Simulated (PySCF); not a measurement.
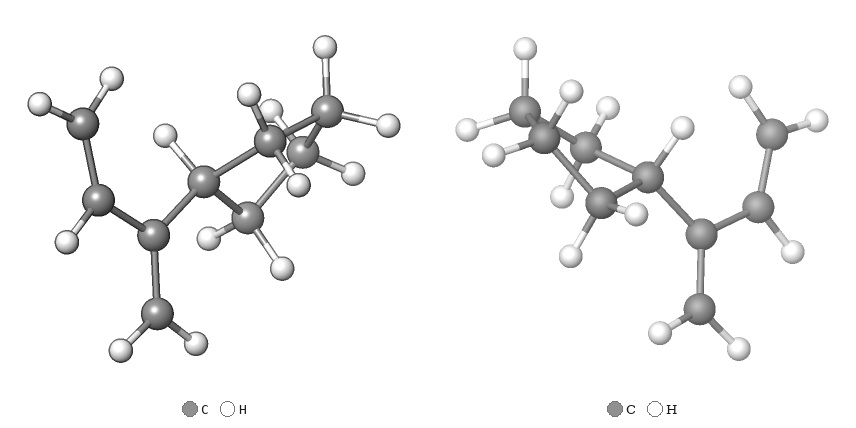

The same structure drawn twice, from different directions.

The computed structure is the end point of a PBE0-D3(BJ)/def2-SVP optimisation. No frequency run is at hand to confirm it as a minimum.

Question: What is the molecular formula?

Answer: C₉H₁₄, 23 atoms: 9 carbon and 14 hydrogen.

Question: Count the bonded pairs by element.

Answer: 14 C–H, 9 C–C.

Question: Describe its rings.

Answer: Independent rings (smallest set): 1 of 5 members.

Question: Name functional groups in it.

Answer: Among them: alkene.

The PBE0-D3(BJ)/def2-SVP geometry optimisation behind this (23 atoms in its input) needed 98 s of wall time on one thread (processor not recorded).
